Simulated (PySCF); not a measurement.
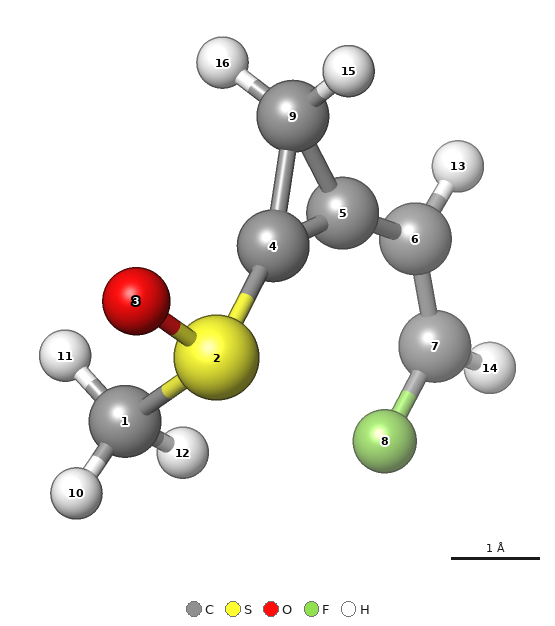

Fig. 1: The structure (ball-and-stick view, seen at a tilt; atoms are numbered from 1 in the order of the input).

# Run report: C₆H₇FOS, NMR shielding calculation

C₆H₇FOS, computed with GIAO PBE0/cc-pVDZ NMR shielding, non-relativistic, gas phase (PySCF 2.14.0).

The geometry comes from this level: GFN2-xTB. Figures and captions count atoms from 1; the log counts them from 0 in places.

**The input**
```
{"job": {"kind": "nmr", "xc": "PBE0", "basis": "cc-pVDZ", "pop": false}, "charge": 0, "multiplicity": 1}
C      1.067635     1.903706     0.903854
S      0.864362     0.352477     1.900258
O      2.198013    -0.026335     2.355554
C      0.501632    -0.642480     0.470727
C     -0.330175    -1.005497    -0.484452
C     -1.500920    -0.809248    -1.254943
C     -2.330539     0.227136    -1.114942
F     -2.110589     1.201282    -0.218114
C      0.861633    -1.895934    -0.281428
H      1.346596     2.693792     1.593720
H      1.849294     1.762058     0.166163
H      0.117608     2.127006     0.434916
H     -1.734830    -1.550199    -2.004693
H     -3.227802     0.396590    -1.689371
H      0.732915    -2.861318     0.194335
H      1.687569    -1.864091    -0.982995
```

The first line tells a small driver script what to run in PySCF; the rest is the geometry in Å.

Run on 1 CPU thread, shared host.

Command:
```bash
OMP_NUM_THREADS=1 python <driver script> task.json out
```

**Log**
```
coarse grid: 14656 points
cycle   1  E = -805.1588058611  dE =  1.831e+00  |g| = 9.654e-01  |ddm| = 7.710e+00
cycle   2  E = -804.2622321108  dE =  8.966e-01  |g| = 2.242e+00  |ddm| = 4.549e+00
cycle   3  E = -805.3257562819  dE = -1.064e+00  |g| = 3.137e-01  |ddm| = 3.402e+00
cycle   4  E = -805.3442663697  dE = -1.851e-02  |g| = 1.525e-01  |ddm| = 7.656e-01
cycle   5  E = -805.3491080505  dE = -4.842e-03  |g| = 5.078e-02  |ddm| = 2.758e-01
cycle   6  E = -805.3497979420  dE = -6.899e-04  |g| = 1.353e-02  |ddm| = 1.020e-01
cycle   7  E = -805.3498387050  dE = -4.076e-05  |g| = 5.167e-03  |ddm| = 2.669e-02
cycle   8  E = -805.3498446323  dE = -5.927e-06  |g| = 1.692e-03  |ddm| = 8.856e-03
final grid: 139416 points
cycle   9  E = -805.3628047774  dE = -1.905e-05  |g| = 1.122e-02  |ddm| = 7.203e-02
cycle  10  E = -805.3627639002  dE =  4.088e-05  |g| = 1.746e-02  |ddm| = 4.904e-02
cycle  11  E = -805.3628343449  dE = -7.044e-05  |g| = 3.396e-03  |ddm| = 3.117e-02
cycle  12  E = -805.3628367737  dE = -2.429e-06  |g| = 4.009e-04  |ddm| = 5.318e-03
cycle  13  E = -805.3628368054  dE = -3.170e-08  |g| = 1.673e-04  |ddm| = 8.530e-04
cycle  14  E = -805.3628368108  dE = -5.402e-09  |g| = 6.861e-05  |ddm| = 3.165e-04
cycle  15  E = -805.3628368119  dE = -1.122e-09  |g| = 1.514e-05  |ddm| = 1.235e-04
cycle  16  E = -805.3628368119  dE = -6.048e-11  |g| = 5.535e-06  |ddm| = 3.162e-05
```

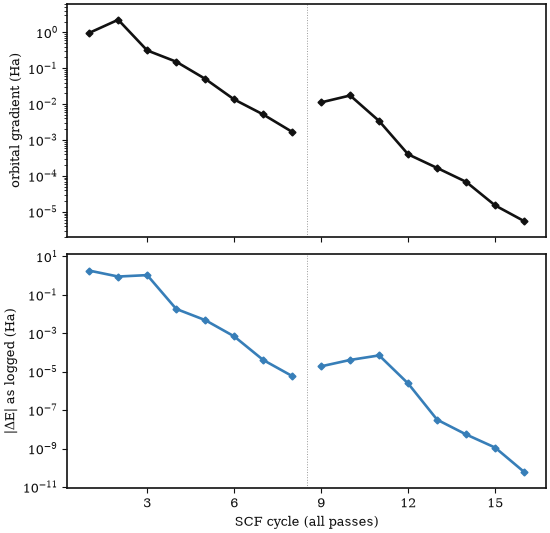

Fig. 2: Convergence of the self-consistent field: orbital gradient and size of the energy change against the SCF cycle. The dotted line marks the change from a coarse to the final integration grid. The first 8 cycles use a coarse grid, the final grid takes over at cycle 9, and the field converges after 16 cycles in all.

```
converged SCF energy = -805.3628368119

GIAO shielding tensors (ppm)
atom      isotropic    diamagn.    paramagn.     s11        s22        s33       span
  0 C      152.068     251.906     -99.837    116.253    146.441    193.511     77.258
  1 S      260.859    1055.531    -794.672     84.649    200.243    497.686    413.037
  2 O      301.797     396.508     -94.712     96.628    316.979    491.783    395.155
  3 C       59.586     261.362    -201.776    -46.306     92.500    132.564    178.870
  4 C       83.877     256.270    -172.393    -32.468    103.541    180.557    213.025
  5 C       97.268     262.471    -165.203      4.767    118.101    168.935    164.168
  6 C       45.281     249.658    -204.378    -33.170     70.274     98.738    131.908
  7 F      291.762     481.067    -189.306    179.087    264.672    431.526    252.438
  8 C      182.634     251.401     -68.767    148.827    168.342    230.732     81.904
  9 H       29.229      29.648      -0.419     26.570     26.774     34.343      7.772
 10 H       28.841      32.457      -3.616     26.127     28.317     32.079      5.952
 11 H       29.487      33.477      -3.990     25.025     29.144     34.293      9.268
 12 H       25.923      29.513      -3.590     23.631     26.572     27.567      3.936
 13 H       25.103      27.684      -2.581     22.031     26.405     26.873      4.842
 14 H       30.177      29.804       0.373     25.432     26.980     38.120     12.688
 15 H       30.058      31.467      -1.409     25.271     27.315     37.588     12.317
```

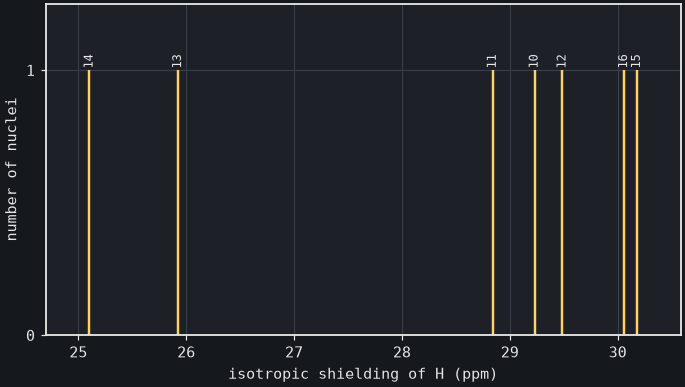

Fig. 3: Isotropic shieldings of the hydrogen nuclei in this fixed geometry, labelled by atom number; shielding grows to the right, so chemical shift grows to the left. The least shielded is H14 (25.1 ppm), the most shielded H15 (30.2 ppm).

**Results in brief**

```tsv
quantity	value
outcome	converged
total energy	−805.362837 hartree
HOMO	−6.19 eV
LUMO	−1.54 eV
dipole moment	4.73 D
isotropic shielding, C	45.3 to 182.6 ppm
isotropic shielding, S	260.9 ppm
isotropic shielding, O	301.8 ppm
isotropic shielding, F	291.8 ppm
isotropic shielding, H	25.1 to 30.2 ppm
wall time	20 s
peak memory	0.73 GiB
```

**Remarks**

Settings chosen away from the usual ones: PBE0/cc-pVDZ.

Hardware used: one thread of Arm Neoverse V2. The machine was shared with other jobs.
